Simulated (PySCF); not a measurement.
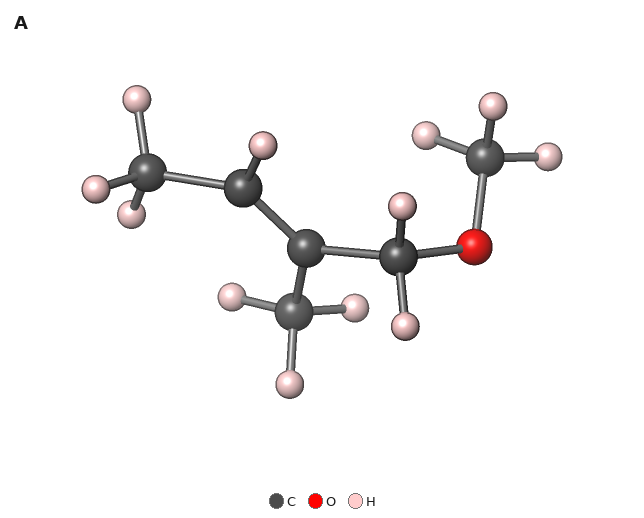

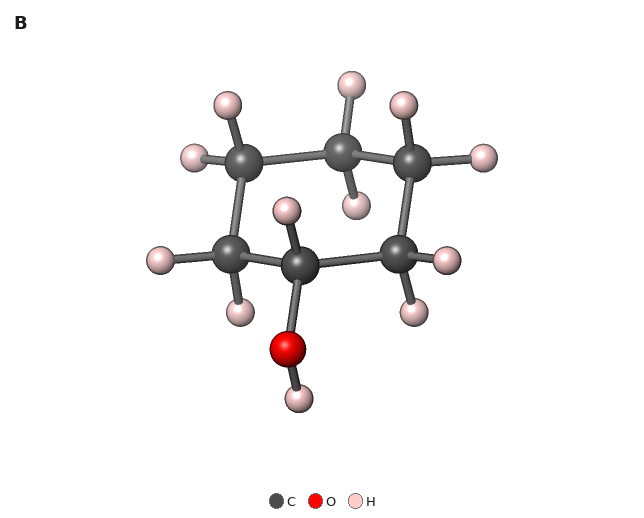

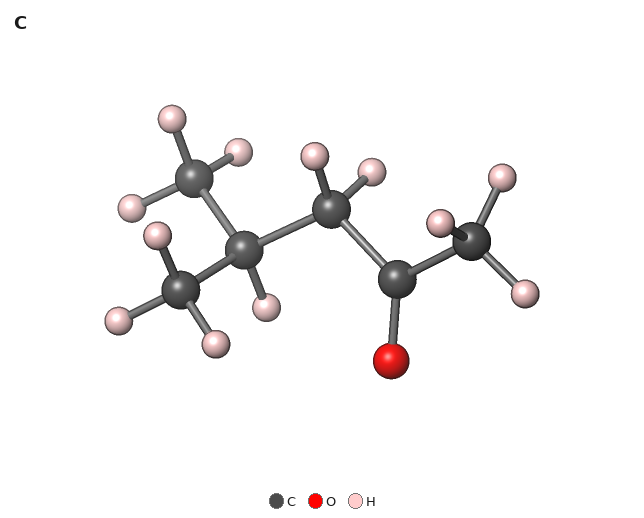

3 stationary structures of one formula. Geometries: PBE0-D3(BJ)/def2-SVP. Electronic energies: PBE0-D3(BJ)/def2-SVP (PySCF 2.14.0), without zero-point energy. No frequency run is at hand to confirm each as a minimum. Each is one conformer, not always the lowest.

> Rank them by energy, lowest first.

B is lowest; C lies 21.2 kJ/mol above it, A lies 139.2 kJ/mol above it. A is `C/C=C(\C)COC`, B is `OC1CCCCC1`, C is `CC(=O)CC(C)C`.

Cost: 3 timed runs behind this (PBE0-D3(BJ)/def2-SVP geometry optimisation; inputs of 19 atoms) needed 45 s to 1.7 min of wall time each, on one thread (processor not recorded).
